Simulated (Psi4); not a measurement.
# CH2F3Si (SMILES [CH2][Si](F)(F)F), step by step, part 2 of 2

Psi4 1.11. Earlier steps stand in the parts before.

## Step 5: The singlet anion: the energy at wB97X-D/def2-SVPD (density fitting) (run 4)

File run.py:

```python
import psi4

psi4.set_memory('1600 MB')
psi4.set_num_threads(1)
psi4.set_output_file('run.log', False)

m = psi4.geometry("""
-1 1
C     -0.702333     0.408442     0.774276
Si     0.435452    -0.255060    -0.475127
F     -0.021154     0.154015    -1.963693
F      0.521693    -1.864172    -0.447582
F      1.940147     0.279055    -0.260943
H     -1.722911     0.705934     0.525658
H     -0.414325     0.504200     1.822921
symmetry c1
""")

psi4.set_options(dict(reference='rks'))

result = psi4.energy("wb97x-d/def2-SVPD", molecule=m)
print(f'total energy {result:.8f} hartree = {result * 27.211386:.5f} eV')
```

The run is started by

```
$ python run.py
```

run.log:

```text
[...]
  Running in c1 symmetry.
[...]
  Nuclear repulsion =  248.721780263069462
[...]
  Multiplicity = 1
[...]
  Nalpha       = 25
  Nbeta        = 25
[...]
    Number of basis functions: 129
[...]
   @DF-RKS iter   1:  -627.75836268391720   -6.03961e-01   6.65904e-03 DIIS/ADIIS
[...]
   @DF-RKS iter   8:  -628.09154206267090   -1.34054e-07   7.46217e-07 DIIS
[...]
    Orbital Energies [Eh]
    ---------------------
    Doubly Occupied:
       1A    -66.179104     2A    -24.645118     3A    -24.643152
       4A    -24.638487     5A    -10.034903     6A     -5.290768
       7A     -3.642166     8A     -3.640378     9A     -3.635867
      10A     -1.118834    11A     -1.093923    12A     -1.089560
      13A     -0.526696    14A     -0.471831    15A     -0.421830
      16A     -0.418292    17A     -0.382316    18A     -0.367178
      19A     -0.366776    20A     -0.345751    21A     -0.340562
      22A     -0.328670    23A     -0.258303    24A     -0.219037
      25A     -0.043530
[...]
  @DF-RKS Final Energy:  -628.09154206267090
   => Energetics <=
    Nuclear Repulsion Energy =            248.7217802630694621
    One-Electron Energy =               -1376.7182925415675072
    Two-Electron Energy =                 541.7289667134449473
    DFT Exchange-Correlation Energy =     -41.8222571478119676
    Empirical Dispersion Energy =          -0.0017393498058075
    VV10 Nonlocal Energy =                  0.0000000000000000
    Total Energy =                       -628.0915420626708965
[...]
 Multipole Moments:
 ------------------------------------------------------------------------------------
     Multipole            Electronic (a.u.)      Nuclear  (a.u.)        Total (a.u.)
 ------------------------------------------------------------------------------------
 L = 1.  Multiply by 2.5417464519 to convert [e a0] to [Debye]
 Dipole X            :          4.8510812           -3.8442406            1.0068405
 Dipole Y            :         -2.8384360            2.2130175           -0.6254185
 Dipole Z            :         -5.2986242            4.2181283           -1.0804959
 Magnitude           :                                                    1.6038540
[...]
```

Standard output:

```text
total energy -628.09154206 hartree = -17091.24139 eV
```

Run time: 13 s. Hardware: 1 thread of AMD EPYC 7R43 (Zen 3), shared host; peak memory 0.87 GiB.

## Step 6: The singlet anion: a structure relaxation at wB97X-D/def2-SVPD (density fitting) (run 5)

File job.py:

```python
import psi4

psi4.set_memory(1600000000)
psi4.set_num_threads(1)
psi4.set_output_file('run.log', False)

mol = psi4.geometry("""
-1 1
C     -1.32721702     0.77184352     1.46316958
Si     0.82288502    -0.48199355    -0.89785990
F     -0.03997527     0.29104617    -3.71084196
F      0.98585689    -3.52277453    -0.84580740
F      3.66634647     0.52733752    -0.49311080
H     -3.25582993     1.33402192     0.99334966
H     -0.78296078     0.95279991     3.44482144
units au
symmetry c1
""")

psi4.set_options({
    'basis': 'def2-SVPD',
    'geom_maxiter': 50,
})

E = psi4.optimize('wb97x-d')
print(f'wb97x-d energy: {E:.10f} Eh')
print(mol.to_string(dtype='xyz', units='Angstrom'))
for k, v in sorted(psi4.core.scalar_variables().items()):
    print(f'{k:45s} {v:18.10f}')
```

The run is started by

```
$ python job.py
```

run.log:

```text
[...]
  Running in c1 symmetry.
[...]
  Nuclear repulsion =  248.721780417744696
[...]
  Multiplicity = 1
[...]
  Nalpha       = 25
  Nbeta        = 25
[...]
    Number of basis functions: 129
[...]
WARNING  [psi4.optking.stepAlgorithms:379] 	Energy has increased in a minimization.
WARNING  [psi4.optking.stepAlgorithms:418] 	Energy ratio indicates iffy step.
WARNING  [psi4.optking.stepAlgorithms:419] 	Intrafrag trust radius decreased to  0.188.
INFO     [psi4.optking.stepAlgorithms:348] Continuing despite bad step. dynamic level is 0
[...]
   @DF-RKS iter   0:  -628.10907811614572   -6.28109e+02   1.10990e-04
[...]
   @DF-RKS iter   9:  -628.10976575964514    1.13687e-12   2.18943e-09 DIIS
[...]
  @DF-RKS Final Energy:  -628.10976575964514
   => Energetics <=
    Nuclear Repulsion Energy =            246.4502817768156433
    One-Electron Energy =               -1372.6813855669324766
    Two-Electron Energy =                 539.9317009758761969
    DFT Exchange-Correlation Energy =     -41.8087057040347290
    Empirical Dispersion Energy =          -0.0016572413697491
    VV10 Nonlocal Energy =                  0.0000000000000000
    Total Energy =                       -628.1097657596451427
[...]
 Multipole Moments:
 ------------------------------------------------------------------------------------
     Multipole            Electronic (a.u.)      Nuclear  (a.u.)        Total (a.u.)
 ------------------------------------------------------------------------------------
 L = 1.  Multiply by 2.5417464519 to convert [e a0] to [Debye]
 Dipole X            :          4.4526664           -3.9873103            0.4653561
 Dipole Y            :         -2.7489128            2.3152695           -0.4336432
 Dipole Z            :         -4.8813925            4.3766019           -0.5047906
 Magnitude           :                                                    0.8120445
[...]
  -Total Gradient:
     Atom            X                  Y                   Z
    ------   -----------------  -----------------  -----------------
       1       -0.000107768028     0.000046725010     0.000184252469
       2       -0.000079080394    -0.000051976969     0.000471666505
       3       -0.000219748944     0.000125220877    -0.000010000120
       4       -0.000152047229     0.000167631963     0.000201433778
       5       -0.000151148556     0.000031710474     0.000180408099
       6       -0.000137095410     0.000065744872     0.000151812476
       7       -0.000254385581     0.000130484160     0.000173703950
[...]
```

The script printed:

```text
Optimizer: Optimization complete!
wb97x-d energy: -628.1097657596 Eh
7
-1 1 CF3H2Si
C                    -1.184407306902     0.788244683573     1.300099265287
Si                   -0.125032012955     0.073380149664     0.138946939163
F                    -0.467564443405     0.416556177216    -1.448027581295
F                     0.085550965895    -1.575344732800    -0.052867286077
F                     1.481049583020     0.459267958656     0.292138561210
H                    -2.256930823360     0.869602935881     1.101752399146
H                    -0.887495835813     0.894480119304     2.347199577822

CURRENT ENERGY                                   -628.1097657596
CURRENT REFERENCE ENERGY                         -628.1097657596
DD SOLVATION ENERGY                                 0.0000000000
DFT FUNCTIONAL TOTAL ENERGY                      -628.1081085183
DFT TOTAL ENERGY                                 -628.1097657596
DFT VV10 ENERGY                                     0.0000000000
DFT XC ENERGY                                     -41.8087057040
DISPERSION CORRECTION ENERGY                       -0.0016572414
GRID ELECTRONS ALPHA                               24.9999772232
GRID ELECTRONS BETA                                24.9999772232
GRID ELECTRONS TOTAL                               49.9999544463
NUCLEAR REPULSION ENERGY                          246.4502817768
ONE-ELECTRON ENERGY                             -1372.6813855669
OPTIMIZATION ITERATIONS                            11.0000000000
PCM POLARIZATION ENERGY                             0.0000000000
PE ENERGY                                           0.0000000000
SCF ITERATION ENERGY                             -628.1097657596
SCF ITERATIONS                                      9.0000000000
SCF TOTAL ENERGY                                 -628.1097657596
TWO-ELECTRON ENERGY                               539.9317009759
WB97X-D DISPERSION CORRECTION ENERGY               -0.0016572414
XC GRID RADIAL POINTS                              75.0000000000
XC GRID SPHERICAL POINTS                          302.0000000000
XC GRID TOTAL POINTS                           152731.0000000000
```

Run time: 2.9 min. Hardware: 1 thread of AMD EPYC 7R43 (Zen 3), shared host; peak memory 0.95 GiB.

Step by step:

| step | energy from the first frame kept (eV) | largest force (eV/Å) |
| --- | --- | --- |
| 0 | 0.0000 | 6.0192 |
| 1 | -0.4387 | 1.9563 |
| 2 | -0.4887 | 0.2438 |
| 3 | -0.4928 | 0.1127 |
| 4 | -0.4942 | 0.0605 |
| 5 | -0.4954 | 0.0814 |
| 6 | -0.4957 | 0.0480 |
| 7 | -0.4959 | 0.0418 |
| 8 | -0.4957 | 0.0499 |
| 9 | -0.4959 | 0.0269 |
| 10 | -0.4959 | 0.0247 |

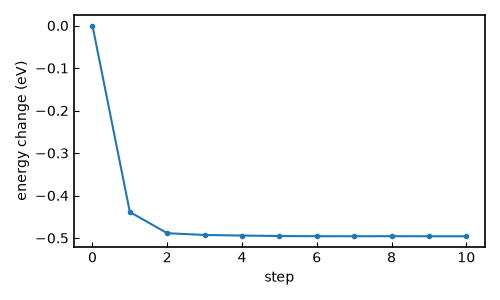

Energy along the run.

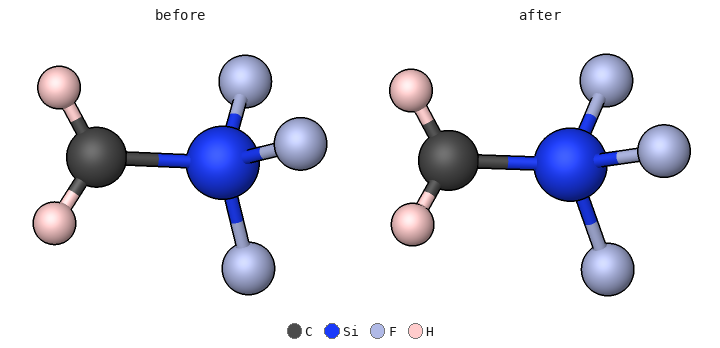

Before and after, at one scale.

After the run. Bond lengths: C1–Si2 1.727 Å, Si2–F3 1.659 Å, Si2–F4 1.673 Å, Si2–F5 1.659 Å, C1–H6 1.094 Å, C1–H7 1.094 Å. Angles: C1–Si2–F3 115.5°, C1–Si2–F4 124.2°, C1–Si2–F5 115.8°, F3–Si2–F4 96.9°, F3–Si2–F5 103.9°, F4–Si2–F5 96.8°, Si2–C1–H6 120.7°, Si2–C1–H7 121.2°, H6–C1–H7 115.6°.

## Step 7: Outcome

The summary covers parts 1 to 2.

```
                                                                   quantity          value
                        run 1, U-wB97X-D/def2-SVPD: total energy at the end  -628.03741 Eh
                                  run 1, U-wB97X-D/def2-SVPD: dipole moment         2.79 D
             run 1, U-wB97X-D/def2-SVPD: HOMO energy (highest over α and β)      -10.20 eV
              run 1, U-wB97X-D/def2-SVPD: LUMO energy (lowest over α and β)       -1.80 eV
                              run 1, U-wB97X-D/def2-SVPD: dispersion energy   -4.57 kJ/mol
                                           run 1, U-wB97X-D/def2-SVPD: ⟨S²⟩          0.754
                                        singlet cation, run 2: total energy  -627.63306 Eh
                                         singlet cation, run 2: HOMO energy      -19.55 eV
                                         singlet cation, run 2: LUMO energy      -11.56 eV
                                       singlet cation, run 2: HOMO–LUMO gap        7.99 eV
                                   singlet cation, run 2: dispersion energy   -4.57 kJ/mol
                             singlet cation, run 3: total energy at the end  -627.65347 Eh
                                         singlet cation, run 3: HOMO energy      -19.88 eV
                                         singlet cation, run 3: LUMO energy      -10.36 eV
                                       singlet cation, run 3: HOMO–LUMO gap        9.52 eV
                                   singlet cation, run 3: dispersion energy   -4.88 kJ/mol
                                         singlet anion, run 4: total energy  -628.09154 Eh
                                          singlet anion, run 4: HOMO energy       -1.18 eV
                                          singlet anion, run 4: LUMO energy        6.09 eV
singlet anion, run 4: HOMO–LUMO gap (to an unbound level, set by the basis)        7.28 eV
                                    singlet anion, run 4: dispersion energy   -4.57 kJ/mol
                              singlet anion, run 5: total energy at the end  -628.10977 Eh
                                          singlet anion, run 5: HOMO energy       -2.14 eV
                                          singlet anion, run 5: LUMO energy        6.12 eV
singlet anion, run 5: HOMO–LUMO gap (to an unbound level, set by the basis)        8.25 eV
                                    singlet anion, run 5: dispersion energy   -4.35 kJ/mol
     adiabatic electron affinity (to the singlet anion, no zero-point term)       1.969 eV
    adiabatic ionisation energy (to the singlet cation, no zero-point term)      10.448 eV
```

In words: The adiabatic electron affinity (to the singlet anion, no zero-point term) is 1.97 eV (45 kcal/mol). The adiabatic ionisation energy (to the singlet cation, no zero-point term) is 10.45 eV (1008 kJ/mol). The optimisation (run 1, U-wB97X-D/def2-SVPD) took 9 steps and changed the energy by -0.074 eV. The optimisation (singlet cation, run 3) took 27 steps and changed the energy by -0.555 eV. The optimisation (singlet anion, run 5) took 11 steps and changed the energy by -0.496 eV.
